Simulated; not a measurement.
# Single-point calculation of Pd

System: Pd (R-3m, 2 atoms in the cell).
Method: DFT, r2SCAN, all-electron LAPW, scalar-relativistic.

The structure was built on a prototype by a generator; it need not be a known phase. It belongs to a series of runs on one base structure; here: shortest bond scaled by 0.58, LAPW.

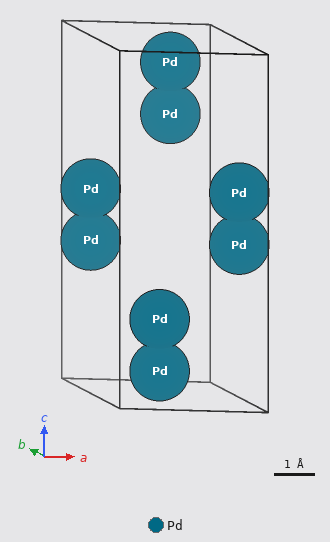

*The structure (spheres-only view of the cell 3 times as large as that of the calculation, set on its symmetry axes, seen slightly off an axis).*

The input:
```yaml
crystal:
  lattice:
    - [0.0, 2.6784289448, 2.6784289448]
    - [2.6784289448, 0.0, 2.6784289448]
    - [2.6784289448, 2.6784289448, 0.0]
  atoms:
    - { symbol: Pd, position: [-0.2825, -0.0725, -0.0725] }
    - { symbol: Pd, position: [0.2825, 0.0725, 0.0725] }
kpoints:
  mp_grid: { grid: [10, 10, 10] }
scf:
  occupations: { method: fermi_dirac, width: 0.05 }
hamiltonian:
  xc: r2scan
  pseudopotentials: { kind: all_electron, lapw: { basis_error: 0.001 } }
output:
  forces: true
  stress: true
  eigenvalues: true
  populations: true
```

Machine: 1 thread of Arm Neoverse V2, 24 GiB of memory available, shared host.

Launched with:
```bash
dft run input.yaml --threads 1 --pin off --max-ram 2048MiB --backend cpu --events-out ev --progress --plain --runs-dir out
```

Output:
```
Pd: projections on atomic orbitals take those of the free atom 1s2 2s2 2p6 3s2 3p6 3d10 4s2 4p6 4d10, of charge +0.00 (hamiltonian.pseudopotentials.projection_atoms)
LAPW: plane waves up to 17.503 Å⁻¹, error target 1.0e-3 eV per atom; small_component_spin mean_spin; Pd in spheres of 0.673 Å, 36 of its electrons in bands, Dirac shells [] (how accurate: hamiltonian.pseudopotentials.lapw.basis_error, Limitations)
Engine: dft, aarch64-unknown-linux-gnu
Pseudopotentials: kind: all_electron
Pseudopotential: Pd, LAPW, valence charge 36, lapw/all_electron/scalar/gaussian/Pd, Koelling and Harmon's equation, gaussian nucleus
Functional definition: r2SCAN
  parameter k0 = 0.174
  parameter k1 = 0.065
  parameter a1 = 4.9479
  exchange = r2scan_x(k0 = k0, k1 = k1, a1 = a1)
  correlation = r2scan_c
name one with --spill-dir DIR, on a local disk that has 206.8 MiB free on top of a fifth of its size, which is kept free (a 1 TiB disk: 205.01 GiB free)
with nothing else changed it takes a maximum of at least 2.02 GiB, with nothing to spare, and 2.22 GiB leaves up to a tenth: --max-ram 2.22GiB where that set the maximum, else more of the term that did, and with no share typed, where 2.22 GiB is over 0.88 of the host's memory or its container's limit, a share of 0.88 or more that holds the maximum too (--max-ram-frac F), where one does; The budget is ten elevenths of this run's memory maximum, which was set by `override`, `--max-ram`. Only more of that lifts it, as far as the next of its terms, where there is one: `probe`, the memory found free on the host or within its container's limit (plus what this process already holds); `hard-limit-fraction`, `--max-ram-frac`'s share of the host's memory or its container's limit, at most the whole. Or run on fewer --threads (every phase holds memory for each worker), or reduce the deck (k-points, bands, cutoff, basis.xc_grid; a resume cannot: its deck is fixed); --dry-run prints the memory plan (there is none under scf.eigensolver.kind: dense, nor of a phonons: deck that is refused for the q-mesh of its integrals; under relax.cell it leaves out what runs after the relaxation; the manual's page Python interface lists what else it leaves out, under The engine at run.memory_plan())
```

Outcome:

| quantity | value |
| --- | --- |
| outcome | refused by the program |
| space group (tolerance 0.01 Å) | R-3m (166) |

What went wrong:

The program refused the input: “memory limit exceeded: the `scf loop` phase needs 2.02 GiB against the run's memory maximum of 2.00 GiB; largest carriers: full-potential basis 0.94 GiB, wavefunctions 0.29 GiB, unmodelled-tail allowance 0.28 GiB, full-potential band sums 0.14 GiB, full-potential states 0.12 GiB …”

Time and hardware: the run behind this (2 atoms in its input) lasted 0.64 s of wall time on one thread of Arm Neoverse V2. The machine was shared, and the program was a development build.
